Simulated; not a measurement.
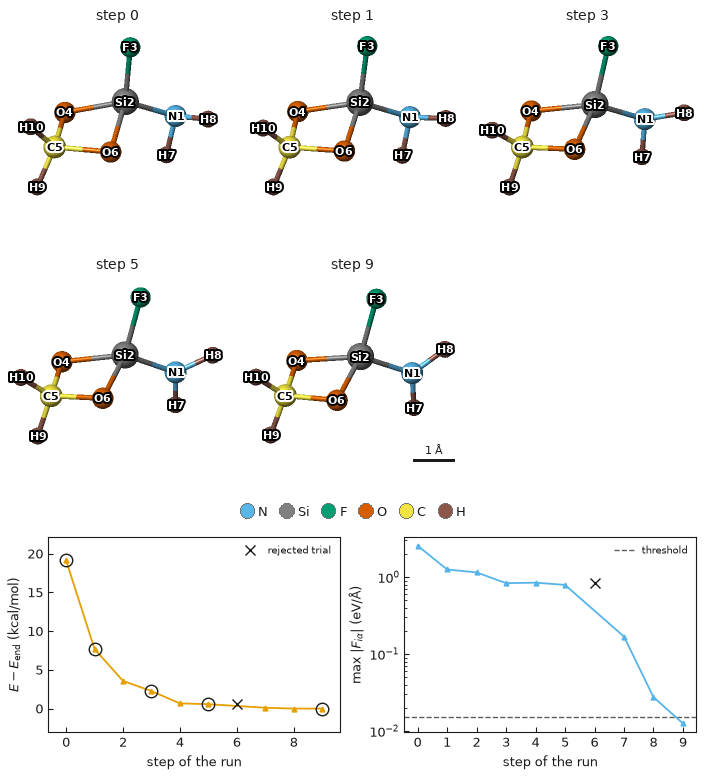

Frames of a relaxation of CH₄FNO₂Si, marked on the history of the run. A ball-and-stick model, seen at a tilt.

The run was meant to prepare an end point of a later path (inversion) calculation, from a guessed geometry; whether the relaxed structure still is that end point isn't judged here.

All numbers below come from RKS r2SCAN/def2-SVP.

Input file:
```yaml
crystal:
  periodic: [false, false, false]
  atoms:
    - { symbol: "N", position_ang: [-0.3085, -1.9556, -0.1058] }
    - { symbol: Si, position_ang: [0.5208, -0.5133, -0.0441] }
    - { symbol: F, position_ang: [2.0404, -0.6368, 0.2073] }
    - { symbol: O, position_ang: [0.1718, 0.5831, -1.179] }
    - { symbol: C, position_ang: [-0.1503, 1.5492, -0.1504] }
    - { symbol: O, position_ang: [-0.2134, 0.5799, 0.9306] }
    - { symbol: H, position_ang: [-1.3098, -1.6616, -0.2038] }
    - { symbol: H, position_ang: [-0.2309, -2.3768, 0.7633] }
    - { symbol: H, position_ang: [-1.1022, 2.0956, -0.2292] }
    - { symbol: H, position_ang: [0.6652, 2.2851, 0.0141] }
basis:
  gaussian: { orbitals: def2-SVP }
hamiltonian:
  xc: r2scan
relax:
  f_tol: 0.015
  max_steps: 40
```

Run as
```bash
dft run input.yaml --threads 2 --pin off --max-ram 3072MiB --backend cpu --events-out ev --progress --plain --runs-dir out
```

### What happens along the run?

The atom that moves furthest after the best rigid fit is H8 (0.68 Å). By element the largest moves are H 0.68 Å, O 0.35 Å, F 0.29 Å, N 0.26 Å, Si 0.19 Å, C 0.12 Å. Near-neighbour distances that change, for instance: Si2–F3 1.545 → 1.611 Å, Si2–O4 1.616 → 1.682 Å, N1–H8 0.969 → 1.013 Å, Si2–O6 1.638 → 1.682 Å. Bond angles that change, for instance: Si2–N1–H7 103.7° → 123.8°, Si2–N1–H8 107.7° → 122.7°, N1–Si2–F3 115.3° → 104.8°. After 8 accepted moves (9 points after the start) the energy has fallen by 19.1 kcal/mol. The largest force component goes from 2.6 to 0.013 eV/Å. The line search rejected the trial step at point 6 of the run, counted from 0. From step 0 to 1: O6 moves most (0.12 Å), energy −11.4 kcal/mol. From step 1 to 3: H8 moves most (0.23 Å), energy −5.44 kcal/mol. From step 3 to 5: H8 moves most (0.21 Å), energy −1.69 kcal/mol. From step 5 to 9: H8 moves most (0.21 Å), energy −0.57 kcal/mol.

The r2SCAN/def2-SVP relaxation behind this (10 atoms in its input) took 21 s on 2 threads of Intel Xeon 6975P-C (Granite Rapids), with a peak memory of 0.21 GiB. The host was shared, so the time is rough. The program was a development build.
